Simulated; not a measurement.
# SrZnCl4: a trial structure relaxed, part 2 of 4

Aim: relax SrZnCl4 from this start, KPrTe4 type (P4/nbm, No. 125), and see where it ends.

DFT PBE, scalar-relativistic, plane waves, PAW.

**3. A loose first relaxation**

The input, input.yaml:

```yaml
crystal:
  lattice:
    - [6.2851629717, 0.0, 0.0]
    - [0.0, 6.2851629717, 0.0]
    - [0.0, 0.0, 7.9442686859]
  atoms:
    - { symbol: Sr, position: [0.0, 0.0, 0.0] }
    - { symbol: Sr, position: [0.5, 0.5, 0.0] }
    - { symbol: Zn, position: [0.0, 0.0, 0.5] }
    - { symbol: Zn, position: [0.5, 0.5, 0.5] }
    - { symbol: Cl, position: [0.35816, 0.85816, 0.28351] }
    - { symbol: Cl, position: [0.14184, 0.35816, 0.28351] }
    - { symbol: Cl, position: [0.64184, 0.14184, 0.28351] }
    - { symbol: Cl, position: [0.85816, 0.64184, 0.28351] }
    - { symbol: Cl, position: [0.35816, 0.14184, 0.71649] }
    - { symbol: Cl, position: [0.14184, 0.64184, 0.71649] }
    - { symbol: Cl, position: [0.64184, 0.85816, 0.71649] }
    - { symbol: Cl, position: [0.85816, 0.35816, 0.71649] }
basis:
  ecutwfc: 420
kpoints:
  mp_grid: { grid: [4, 4, 2] }
hamiltonian:
  xc: pbe
scf:
  occupations: { method: gaussian, width: 0.1 }
  lower_state_search: "off"
output:
  forces: true
  stress: true
  eigenvalues: true
relax:
  adjacent_minimum: "off"
  f_tol: 0.04
  max_steps: 70
  cell: { stress_tol: 0.4 }
```

Command:

```sh
> dft run input.yaml --threads 1 --pin off --max-ram 2560MiB --backend cpu --events-out ev --progress --plain --runs-dir out
```

Output:

```text
Warning: RAYON_NUM_THREADS=1 ignored (pool sized by the plan → 1); use --threads N
Engine: dft, aarch64-unknown-linux-gnu
Pseudopotentials: kind: paw
Pseudopotential: Sr, paw, valence charge 10, recommended cutoff 420 eV (normal), Sr.paw
Pseudopotential: Zn, paw, valence charge 12, recommended cutoff 420 eV (normal), Zn.paw
Pseudopotential: Cl, paw, valence charge 7, recommended cutoff 420 eV (normal), Cl.paw
Functional definition: PBE
  parameter kappa = 0.804
  parameter beta = 0.06672455060314922
  exchange = pbe_x(kappa = kappa, mu = beta*pi^2/3)
  correlation = pbe_c(beta = beta)
Crystal: 12 atoms, lattice volume = 313.825 Å³
Basis set: ecut = 420 eV, 6135 PW (Γ), exchange–correlation on 90×90×108 points (8 copies of the dense FFT grid, shifted against one another)
Bands: 62, of which v1, the nominal top of the filled ones, is band 50 counted from 1 (49 counted from 0)
Symmetry: 16 space group operations
Space group: P4/nbm (ITA 125), of the structure as read, at distance tolerance 6.8e-5 Å
k-points: 12 of 32
Non-local potential: Sr, projectors of the file, l = 0: 3, l = 1: 2, l = 2: 2
Non-local potential: Zn, projectors of the file, l = 0: 2, l = 1: 2, l = 2: 3, l = 3: 1
Non-local potential: Cl, projectors of the file, l = 0: 2, l = 1: 2, l = 2: 2
PAW form: soft (Blöchl's): semilocal exchange-correlation on the pseudo side does not see the compensation charge
PAW one-centre angular grid: Sr, 110 points (default); XC on 64 Gauss nodes
PAW one-centre angular grid: Zn, 590 points (default); XC on 64 Gauss nodes
PAW one-centre angular grid: Cl, 110 points (default); XC on 64 Gauss nodes
Initial density: superposition of atomic densities (neutral atoms: chi_scale 0, normalization atom), corrected by the library's trained network
Initial wavefunctions: pseudopotential atomic-orbital guess
Functional: x = pbe(κ = 0.804, μ = 0.2195149727645171), c = pbe(β = 0.06672455060314922)
SCF iter   1: F=—  HF=-22373.502434 eV  |F-HF|=—  |Δ(HF+E_count)|=         —  Δρ=2.57e-3  dr2=1.67e-2  ethr=1.77e-3  ⟨swp⟩=11.2  Hψ=4230  notcnv=0  defer=8
preconditioner: auto → LDOS  [insulator: Δε(μ)=0.344 eV  Ē_g=10.977 eV  σ=0.100 eV  W_gap=0.86  n_scr=64 (ndim 8)  ℏωp=20.5 eV  f_vac=0.041  D(μ)=1.64/eV (n_scr^D=2)  ε∞_Penn≈4.5  β→1.0]
SCF iter   2: F=—  HF=-22373.508583 eV  |F-HF|=—  |Δ(HF+E_count)|=   6.15e-3  Δρ=1.62e-3  dr2=2.48e-2  ethr=1.67e-5  ⟨swp⟩=2.2  Hψ=1479  notcnv=0  defer=22
SCF iter   3: F=—  HF=-22373.506863 eV  |F-HF|=—  |Δ(HF+E_count)|=   1.72e-3  Δρ=9.85e-4  dr2=1.82e-2  ethr=1.67e-5  ⟨swp⟩=2.2  Hψ=1051  notcnv=0  defer=22
SCF iter   4: F=—  HF=-22373.503389 eV  |F-HF|=—  |Δ(HF+E_count)|=   3.47e-3  Δρ=4.24e-4  dr2=2.66e-3  ethr=1.67e-5  ⟨swp⟩=2.1  Hψ=877  notcnv=0  defer=22
SCF iter   5: F=—  HF=-22373.502832 eV  |F-HF|=—  |Δ(HF+E_count)|=   5.57e-4  Δρ=1.33e-4  dr2=1.52e-4  ethr=2.66e-6  ⟨swp⟩=2.0  Hψ=1087  notcnv=0  defer=22
SCF iter   6: F=—  HF=-22373.502790 eV  |F-HF|=—  |Δ(HF+E_count)|=   4.16e-5  Δρ=1.77e-5  dr2=2.27e-6  ethr=1.52e-7  ⟨swp⟩=2.0  Hψ=1074  notcnv=0  defer=22
SCF iter   7: F=—  HF=-22373.502814 eV  |F-HF|=—  |Δ(HF+E_count)|=   2.44e-5  Δρ=4.82e-6  dr2=1.04e-7  ethr=2.27e-9  ⟨swp⟩=2.0  Hψ=954  notcnv=0  defer=22
SCF iter   8: F=-22373.502814 eV  HF=-22373.502814 eV  |F-HF|=5.97e-9  |Δ(HF+E_count)|=   9.46e-8  Δρ=1.54e-6  dr2=5.82e-9  ethr=1.00e-10  ⟨swp⟩=11.5  Hψ=3654  notcnv=0
SCF 1 converged in 8 iterations: F = -22373.502814 eV  dr2 = 5.82e-9
relax step   1: F+E_penalty+E_count = -22373.50281450 eV  Δ(F+E_penalty+E_count) = +0.000e0 eV  max|allowed force component| = 2.145e0 eV/Å  Δτ_max = 0.0000 Å  P = -0.674 GPa  Ω = 313.825 Å³  (8 SCF iters, dr2 threshold 1.00e-7 eV, accepted)
Crystal: 12 atoms, lattice volume = 302.741 Å³
Basis set: ecut = 420 eV, 5973 PW (Γ), exchange–correlation on 90×90×108 points (8 copies of the dense FFT grid, shifted against one another)
Initial density: handed on by an earlier stage of this run
Initial wavefunctions: those handed on with the density
iter 1 solved again at ethr=2.68e-4 eV; its pass at ethr=3.10e-3 eV (dr2=2.68e-1 eV) is discarded
SCF iter   1: F=—  HF=-22377.322297 eV  |F-HF|=—  |Δ(HF+E_count)|=         —  Δρ=6.89e-3  dr2=2.68e-1  ethr=2.68e-4  ⟨swp⟩=3.0  Hψ=4769  notcnv=0
preconditioner: auto → Resta (q_TF=auto, 2.268 Å⁻¹)  ε∞=4.4  [insulator: Δε(μ)=0.895 eV  Ē_g=11.275 eV  σ=0.100 eV  W_gap=1.00  n_scr=64 (ndim 8)  ℏωp=20.9 eV  f_vac=0.033  D(μ)=0.00/eV (n_scr^D=0)  ε∞_Penn≈4.4]
SCF iter   2: F=—  HF=-22377.262430 eV  |F-HF|=—  |Δ(HF+E_count)|=   5.99e-2  Δρ=3.53e-3  dr2=6.02e-2  ethr=2.68e-4  ⟨swp⟩=2.1  Hψ=1021  notcnv=0
SCF iter   3: F=—  HF=-22377.248132 eV  |F-HF|=—  |Δ(HF+E_count)|=   1.43e-2  Δρ=9.01e-4  dr2=2.83e-3  ethr=6.02e-5  ⟨swp⟩=2.7  Hψ=1386  notcnv=0  defer=18
SCF iter   4: F=—  HF=-22377.248058 eV  |F-HF|=—  |Δ(HF+E_count)|=   7.41e-5  Δρ=6.90e-4  dr2=9.07e-4  ethr=2.83e-6  ⟨swp⟩=3.2  Hψ=1300  notcnv=0  defer=18
SCF iter   5: F=—  HF=-22377.247717 eV  |F-HF|=—  |Δ(HF+E_count)|=   3.41e-4  Δρ=1.60e-4  dr2=7.77e-5  ethr=9.07e-7  ⟨swp⟩=3.9  Hψ=1265  notcnv=0  defer=18
SCF iter   6: F=—  HF=-22377.247763 eV  |F-HF|=—  |Δ(HF+E_count)|=   4.60e-5  Δρ=3.02e-5  dr2=4.02e-6  ethr=7.77e-8  ⟨swp⟩=2.0  Hψ=1043  notcnv=0  defer=18
SCF iter   7: F=-22377.247768 eV  HF=-22377.247768 eV  |F-HF|=3.96e-7  |Δ(HF+E_count)|=   4.51e-6  Δρ=7.70e-6  dr2=3.27e-7  ethr=1.20e-9  ⟨swp⟩=14.5  Hψ=5100  notcnv=0
the search or the solves at the SCF's close seem to have found levels that the self-consistency loop had missed (the run counts 1). By its estimate they hold under 1e-12 electrons; where the run keeps them, the occupations were computed again with them
SCF 2 converged in 7 iterations: F = -22377.247768 eV  dr2 = 3.27e-7
relax step   2: F+E_penalty+E_count = -22377.24776802 eV  Δ(F+E_penalty+E_count) = -3.745e0 eV  max|allowed force component| = 9.792e-1 eV/Å  Δτ_max = 0.1526 Å  P = -2.518 GPa  Ω = 302.741 Å³  energy of the carried Pulay correction = +8.479e-4 eV  (7 SCF iters, dr2 threshold 1.20e-6 eV, accepted)
Crystal: 12 atoms, lattice volume = 285.001 Å³
Basis set: ecut = 420 eV, 5571 PW (Γ), exchange–correlation on 90×90×108 points (8 copies of the dense FFT grid, shifted against one another)
iter 1 solved again at ethr=1.83e-4 eV; its pass at ethr=3.10e-3 eV (dr2=1.83e-1 eV) is discarded
SCF iter   1: F=—  HF=-22378.755452 eV  |F-HF|=—  |Δ(HF+E_count)|=         —  Δρ=4.97e-3  dr2=1.83e-1  ethr=1.83e-4  ⟨swp⟩=2.6  Hψ=5053  notcnv=0
preconditioner: auto → Resta (q_TF=auto, 2.291 Å⁻¹)  ε∞=4.4  [insulator: Δε(μ)=1.285 eV  Ē_g=11.612 eV  σ=0.100 eV  W_gap=1.00  n_scr=64 (ndim 8)  ℏωp=21.6 eV  f_vac=0.029  D(μ)=0.00/eV (n_scr^D=0)  ε∞_Penn≈4.4]
SCF iter   2: F=—  HF=-22378.713777 eV  |F-HF|=—  |Δ(HF+E_count)|=   4.17e-2  Δρ=2.27e-3  dr2=3.53e-2  ethr=1.83e-4  ⟨swp⟩=2.8  Hψ=1163  notcnv=0
SCF iter   3: F=—  HF=-22378.704979 eV  |F-HF|=—  |Δ(HF+E_count)|=   8.80e-3  Δρ=9.96e-4  dr2=3.02e-3  ethr=3.53e-5  ⟨swp⟩=3.7  Hψ=1463  notcnv=0
SCF iter   4: F=—  HF=-22378.704107 eV  |F-HF|=—  |Δ(HF+E_count)|=   8.73e-4  Δρ=5.49e-4  dr2=7.29e-4  ethr=3.02e-6  ⟨swp⟩=3.0  Hψ=1338  notcnv=0
SCF iter   5: F=—  HF=-22378.703979 eV  |F-HF|=—  |Δ(HF+E_count)|=   1.28e-4  Δρ=1.42e-4  dr2=5.17e-5  ethr=7.29e-7  ⟨swp⟩=2.3  Hψ=1440  notcnv=0  defer=1
SCF iter   6: F=—  HF=-22378.704006 eV  |F-HF|=—  |Δ(HF+E_count)|=   2.67e-5  Δρ=2.60e-5  dr2=2.49e-6  ethr=5.17e-8  ⟨swp⟩=2.4  Hψ=1300  notcnv=0  defer=1
SCF iter   7: F=-22378.704009 eV  HF=-22378.704008 eV  |F-HF|=3.87e-7  |Δ(HF+E_count)|=   2.52e-6  Δρ=8.84e-6  dr2=3.33e-7  ethr=1.20e-9  ⟨swp⟩=13.6  Hψ=5472  notcnv=0
SCF 3 converged in 7 iterations: F = -22378.704009 eV  dr2 = 3.33e-7
relax step   3: F+E_penalty+E_count = -22378.70400870 eV  Δ(F+E_penalty+E_count) = -1.456e0 eV  max|allowed force component| = 5.359e-1 eV/Å  Δτ_max = 0.0900 Å  P = -1.222 GPa  Ω = 285.001 Å³  energy of the carried Pulay correction = +2.270e-3 eV  (7 SCF iters, dr2 threshold 1.20e-6 eV, accepted)
[... 12 lines left out ...]
relax step   4: F+E_penalty+E_count = -22379.27694494 eV  Δ(F+E_penalty+E_count) = -5.729e-1 eV  max|allowed force component| = 1.686e-1 eV/Å  Δτ_max = 0.0916 Å  P = +1.217 GPa  Ω = 269.368 Å³  energy of the carried Pulay correction = +3.596e-3 eV  (7 SCF iters, dr2 threshold 1.20e-6 eV, accepted)
[... 11 lines left out ...]
relax step   5: F+E_penalty+E_count = -22379.35149419 eV  Δ(F+E_penalty+E_count) = -7.455e-2 eV  max|allowed force component| = 1.002e-1 eV/Å  Δτ_max = 0.0341 Å  P = +0.796 GPa  Ω = 272.957 Å³  energy of the carried Pulay correction = +3.285e-3 eV  (6 SCF iters, dr2 threshold 1.20e-6 eV, accepted)
[... 12 lines left out ...]
relax step   6: F+E_penalty+E_count = -22379.40417878 eV  Δ(F+E_penalty+E_count) = -5.268e-2 eV  max|allowed force component| = 3.243e-2 eV/Å  Δτ_max = 0.0816 Å  P = -0.084 GPa  Ω = 281.970 Å³  energy of the carried Pulay correction = +2.522e-3 eV  (7 SCF iters, dr2 threshold 1.20e-6 eV, accepted)
[... 11 lines left out ...]
relax step   7: F+E_penalty+E_count = -22379.40719672 eV  Δ(F+E_penalty+E_count) = -3.018e-3 eV  max|allowed force component| = 3.212e-2 eV/Å  Δτ_max = 0.0131 Å  P = +0.035 GPa  Ω = 280.893 Å³  energy of the carried Pulay correction = +2.612e-3 eV  (6 SCF iters, dr2 threshold 4.79e-7 eV, accepted)
Basis set: ecut = 420 eV, 5499 PW (Γ), exchange–correlation on 90×90×96 points (8 copies of the dense FFT grid, shifted against one another)
Initial wavefunctions: pseudopotential atomic-orbital guess (no wavefunctions were taken with the density)
iter 1 solved again at ethr=1.15e-7 eV; its pass at ethr=3.10e-3 eV (dr2=1.15e-4 eV) is discarded
SCF iter   1: F=—  HF=-22379.403761 eV  |F-HF|=—  |Δ(HF+E_count)|=         —  Δρ=1.56e-4  dr2=8.78e-6  ethr=1.15e-7  ⟨swp⟩=4.0  Hψ=6528  notcnv=0
preconditioner: auto → Resta (q_TF=auto, 2.297 Å⁻¹)  ε∞=4.3  [insulator: Δε(μ)=1.568 eV  Ē_g=11.938 eV  σ=0.100 eV  W_gap=1.00  n_scr=64 (ndim 8)  ℏωp=21.7 eV  f_vac=0.038  D(μ)=0.00/eV (n_scr^D=0)  ε∞_Penn≈4.3]
SCF iter   2: F=—  HF=-22379.404607 eV  |F-HF|=—  |Δ(HF+E_count)|=   8.46e-4  Δρ=1.25e-4  dr2=1.57e-5  ethr=8.78e-9  ⟨swp⟩=2.0  Hψ=1144  notcnv=0
SCF iter   3: F=—  HF=-22379.404846 eV  |F-HF|=—  |Δ(HF+E_count)|=   2.38e-4  Δρ=3.13e-5  dr2=4.21e-7  ethr=8.78e-9  ⟨swp⟩=2.0  Hψ=949  notcnv=0
SCF iter   4: F=—  HF=-22379.404886 eV  |F-HF|=—  |Δ(HF+E_count)|=   4.01e-5  Δρ=2.81e-6  dr2=1.00e-8  ethr=4.21e-10  ⟨swp⟩=2.0  Hψ=1101  notcnv=0
SCF iter   5: F=-22379.404886 eV  HF=-22379.404886 eV  |F-HF|=1.36e-8  |Δ(HF+E_count)|=   7.10e-8  Δρ=9.14e-7  dr2=1.75e-9  ethr=7.68e-12  ⟨swp⟩=9.0  Hψ=3460  notcnv=0
SCF 8 converged in 5 iterations: F = -22379.404886 eV  dr2 = 1.75e-9
relax step   8: F+E_penalty+E_count = -22379.40488570 eV  Δ(F+E_penalty+E_count) = +2.311e-3 eV  max|allowed force component| = 3.197e-2 eV/Å  Δτ_max = 0.0000 Å  P = +0.035 GPa  Ω = 280.893 Å³  stress off target by 2.54e-1 GPa  SCF on the basis re-selected at this cell (its energy is not comparable with the rows above)  (5 SCF iters)
basis re-selected at this cell: Δ(F+E_penalty+E_count) = +2.311e-3 eV, ΔP = -0.001 GPa vs the last step (what re-selecting the basis moved, of the pressure what is left beyond the Pulay correction that the steps carried, after the strain that the cell walked since its last selection, with what the two solves' SCF thresholds leave and, on support functions, any second-order correction that the steps lacked; it is no measure of the basis error at this ecutwfc). The dense FFT grid was sized anew with the basis: this SCF ran on 45×45×48 points, the steps before it on 45×45×54, so part of this shift can come from that change (see relax.cell in the input reference). This SCF's stress stands 2.54e-1 GPa from its target on what of the cell is left free (relax.cell.stress_tol is 4.00e-1 GPa) and its largest allowed force component is 3.20e-2 eV/Å (relax.f_tol is 4.00e-2 eV/Å): within both
SCF converged after 5 iterations
Free energy (F): -22379.404886 eV
Harris-Foulkes:  -22379.404886 eV  (|F-HF|=1.36e-8)
Internal energy: -22379.404886 eV  (E = F + TS)
E sigma→0 (E₀):  -22379.404886 eV
Fermi energy:    5.036861 eV
--- Per-component energies (eV) ---
  E_band       = -318.249389
  E_kinetic    = 2038.771767
  E_local      = -7175.079856  (includes V_loc(G=0)·N_el)
  E_nonlocal   = 1872.745387
  E_hartree    = 2609.222583
  E_xc         = -1474.153941
  E_vxc        = -1399.354529  (∫ρ·V_xc dr)
  E_paw        = -14332.860230  (= ΣΔE_a)
  E_vpaw       = -873.776551  (= ΣTr[D̂ρ^β])
  E_aug_tail   = -0.000014  (compensation charges beyond the density's cutoff)
  E_ewald      = -5918.050583
  E_smearing   = -0.000000  (= −TS)
  E_closure    = 0.000000  (closes the sum)
  Σ components = -22379.404886   (vs F -22379.404886, Δ=0.00e0)
--- Forces (eV/Å), atoms counted from 1 ---
  atom   1  Sr     0.00000000    -0.00000000     0.00000000
  atom   2  Sr    -0.00000000     0.00000000    -0.00000000
  atom   3  Zn     0.00000000    -0.00000000    -0.00000000
  atom   4  Zn    -0.00000000     0.00000000     0.00000000
  atom   5  Cl    -0.00387982    -0.00387982     0.03197262
  atom   6  Cl     0.00387982    -0.00387982     0.03197262
  atom   7  Cl     0.00387982     0.00387982     0.03197262
  atom   8  Cl    -0.00387982     0.00387982     0.03197262
  atom   9  Cl    -0.00387982     0.00387982    -0.03197262
  atom  10  Cl     0.00387982     0.00387982    -0.03197262
  atom  11  Cl     0.00387982    -0.00387982    -0.03197262
  atom  12  Cl    -0.00387982    -0.00387982    -0.03197262
  max |Σ_I F_I| component: 3.47e-17 eV/Å
--- Stress (GPa, compression-positive) ---
        0.178741      -0.000000       0.000000
       -0.000000       0.178741       0.000000
        0.000000       0.000000      -0.253806
  P = ⅓ Tr σ = 0.0346 GPa (0.346 kbar)
--- Band table (eV; the first three rows and the last of 12) ---
  k-point 0: bands = ["-29.2765", "-29.2707", "-11.6065", "-11.4810", "-11.4810", "-11.3737", "-11.2780", "-11.2780", "-9.9369", "-9.1400", "-9.0251", "-9.0251", "-8.9689", "-8.9689", "-8.8714", "-8.6820", "-1.8699", "-1.8699", "-1.8222", "-1.8185", "-1.7392", "-1.7290", "-1.7290", "-1.7156", "-1.7001", "-1.6841", "-0.7562", "0.1851", "0.9406", "1.3036", "1.3036", "1.3039", "1.4577", "1.4577", "1.6153", "2.0501", "2.0501", "2.3365", "3.1388", "3.2038", "3.3381", "3.3381", "3.4390", "3.6439", "3.6688", "3.9183", "4.1627", "4.1627", "4.1962", "4.1962", "5.8183", "6.5730", "8.9405", "9.6501", "9.9126", "10.4783", "10.4783", "10.8336", "10.8336", "10.8970", "11.2381", "11.3661"]
  k-point 1: bands = ["-29.2765", "-29.2707", "-11.6448", "-11.4722", "-11.4722", "-11.3771", "-11.2783", "-11.2783", "-9.5679", "-9.4949", "-9.2071", "-9.2071", "-8.8354", "-8.7923", "-8.7923", "-8.7195", "-1.8612", "-1.8612", "-1.7958", "-1.7792", "-1.7392", "-1.7327", "-1.7327", "-1.7155", "-1.7045", "-1.6840", "-0.4150", "0.3881", "0.7339", "1.1365", "1.1365", "1.2883", "1.3837", "1.6412", "1.6412", "2.0578", "2.2001", "2.2001", "2.8788", "3.0585", "3.0738", "3.0738", "3.6400", "3.6735", "3.6870", "3.7689", "4.1733", "4.1733", "4.2510", "4.2510", "6.3330", "6.9616", "8.1531", "9.6241", "10.2430", "10.2773", "10.2773", "10.4053", "10.4176", "10.8949", "10.8949", "11.1835"]
  k-point 2: bands = ["-29.2756", "-29.2715", "-11.5728", "-11.4602", "-11.4505", "-11.4087", "-11.3201", "-11.3062", "-9.8061", "-9.1707", "-9.1323", "-9.0174", "-8.9922", "-8.9257", "-8.8783", "-8.7192", "-1.8575", "-1.8519", "-1.8134", "-1.8074", "-1.7572", "-1.7542", "-1.7300", "-1.7180", "-1.6919", "-1.6786", "-0.5254", "0.2320", "1.0128", "1.0505", "1.3530", "1.3876", "1.4694", "1.4738", "1.9715", "2.0019", "2.2463", "2.3159", "3.0508", "3.1570", "3.2597", "3.3268", "3.3358", "3.3773", "3.6983", "3.7438", "3.7599", "3.9825", "4.1602", "4.1619", "6.2266", "6.7109", "9.1171", "9.8009", "10.0196", "10.4273", "10.4690", "10.6590", "10.7961", "10.8749", "10.9801", "11.0713"]
  k-point 11: bands = ["-29.2736", "-29.2736", "-11.4955", "-11.4955", "-11.4953", "-11.4953", "-11.2649", "-11.2649", "-9.3603", "-9.3603", "-9.0910", "-9.0910", "-9.0455", "-9.0455", "-8.9004", "-8.9004", "-1.8567", "-1.8567", "-1.7974", "-1.7974", "-1.7230", "-1.7230", "-1.7093", "-1.7093", "-1.7006", "-1.7006", "0.3761", "0.3761", "1.4631", "1.4631", "1.5985", "1.5985", "1.6210", "1.6210", "2.3793", "2.3793", "2.5406", "2.5406", "2.5674", "2.5674", "2.7075", "2.7075", "2.7338", "2.7338", "3.1468", "3.1468", "3.6232", "3.6232", "3.7326", "3.7326", "6.7853", "6.7853", "9.3278", "9.3278", "10.5258", "10.5258", "10.9755", "10.9755", "10.9755", "10.9755", "10.9836", "10.9836"]
--- Relaxed structure (7 steps of the walk, 7 accepted, 1 SCFs on fresh bases) ---
  F+E_penalty+E_count = -22379.40488570 eV   max|allowed force component| = 3.197e-2 eV/Å   (the final SCF, on the basis selected at the relaxed cell)
  cell:  # Å, volume = 280.8929 Å³
    - [6.381116235796961, -7.3477095095550645e-34, 4.230495663749986e-33]
    - [1.5586050474813774e-34, 6.381116235796961, 3.117210094962755e-34]
    - [6.0226669467374335e-33, 3.9400656206192e-34, 6.898384176182257]
  atoms:
    - { symbol: Sr, position: [5.520058855395429e-19, 1.3800147138488677e-19, -2.0016482941147203e-19] }
    - { symbol: Sr, position: [0.49999999999999994, 0.49999999999999994, -2.001648294114722e-19] }
    - { symbol: Zn, position: [5.520058855395448e-19, 1.3800147138488665e-19, 0.5] }
    - { symbol: Zn, position: [0.49999999999999994, 0.49999999999999994, 0.5] }
    - { symbol: Cl, position: [0.3093523129044529, 0.8093523129044532, 0.27640008017396483] }
    - { symbol: Cl, position: [0.19064768709554697, 0.3093523129044529, 0.27640008017396483] }
    - { symbol: Cl, position: [0.6906476870955469, 0.19064768709554697, 0.27640008017396483] }
    - { symbol: Cl, position: [0.809352312904453, 0.6906476870955468, 0.27640008017396483] }
    - { symbol: Cl, position: [0.3093523129044529, 0.19064768709554697, 0.7235999198260351] }
    - { symbol: Cl, position: [0.19064768709554697, 0.6906476870955468, 0.7235999198260351] }
    - { symbol: Cl, position: [0.6906476870955469, 0.8093523129044532, 0.7235999198260351] }
    - { symbol: Cl, position: [0.809352312904453, 0.3093523129044529, 0.7235999198260351] }
```

Wall time 2.9 min (1 thread of Arm Neoverse V1, shared host); peak memory 0.59 GiB.

Step by step:

| step | energy from step 1 (eV/cell) | largest force component (eV/Å) | pressure (GPa) | volume (Å³) |
| --- | --- | --- | --- | --- |
| 1 | 0.0000 | 2.1452 | -0.67 | 313.82 |
| 2 | -3.7450 | 0.9792 | -2.52 | 302.74 |
| 3 | -5.2012 | 0.5359 | -1.22 | 285.00 |
| 4 | -5.7741 | 0.1686 | 1.22 | 269.37 |
| 5 | -5.8487 | 0.1002 | 0.80 | 272.96 |
| 6 | -5.9014 | 0.0324 | -0.08 | 281.97 |
| 7 | -5.9044 | 0.0321 | 0.04 | 280.89 |
| 8 | -5.9021 | 0.0320 | 0.03 | 280.89 |

Step 1 is the start. Step 8 repeats the geometry before it on a plane-wave basis chosen anew for that cell, so its energy need not be comparable with the rows above.

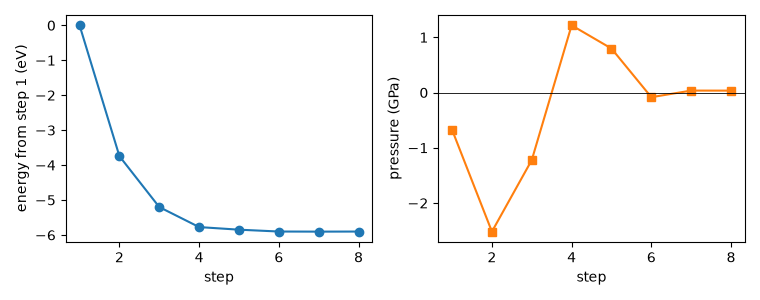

Energy and pressure along the relaxation.

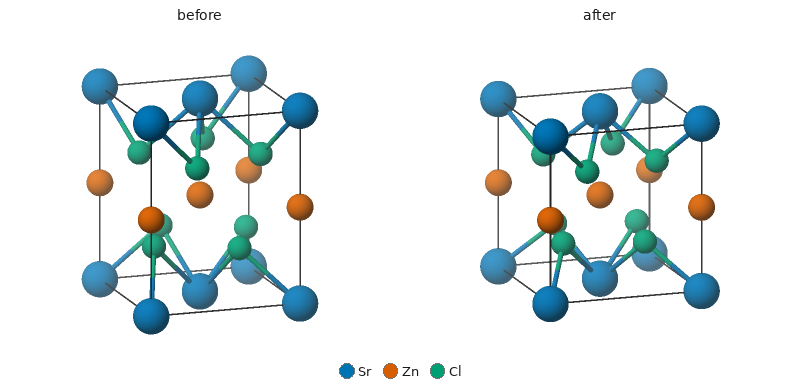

The structure before (left) and after (right) the relaxation, drawn at the same scale.

|  | before | after | change |
| --- | --- | --- | --- |
| a (Å) | 6.285 | 6.381 | +1.5 % |
| b (Å) | 6.285 | 6.381 | +1.5 % |
| c (Å) | 7.944 | 6.898 | -13.2 % |
| volume (Å³/atom) | 26.15 | 23.41 | -10.5 % |
| shortest distance (Å) | 2.522 | 2.785 | +10.4 % |
| space group (0.01 Å) | P4/nbm | P4/nbm | same |

The run keeps the 16 symmetry operations of the start, so it could not have lowered the symmetry.

[end of part 2 of 4]
